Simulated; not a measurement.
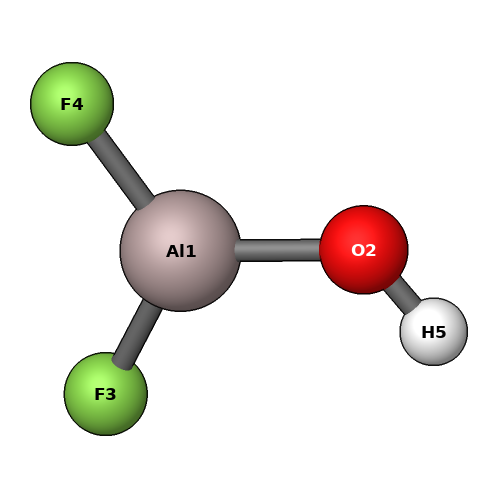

The questions are on Mulliken charges. Computed geometry: PBE0-D4/def2-TZVP optimisation. Level of theory: RKS PBE0-D4/def2-TZVP.

Question: Which atom carries the highest charge (most positive or least negative)?

Answer: Al1 (0.87 e).

Question: And the lowest?

Answer: O2 (−0.53 e).

List the Mulliken charges.

```
atom  value (e)
 Al1       0.87
  O2      −0.53
  F3      −0.34
  F4      −0.33
  H5       0.33
```

Mulliken values depend strongly on the basis set and can even reverse the polarity of a bond.

Cost: the PBE0-D4/def2-TZVP vibrational analysis behind this (5 atoms in its input) took 55 s on 4 threads of AMD EPYC. The host was shared, and the program was a development build.
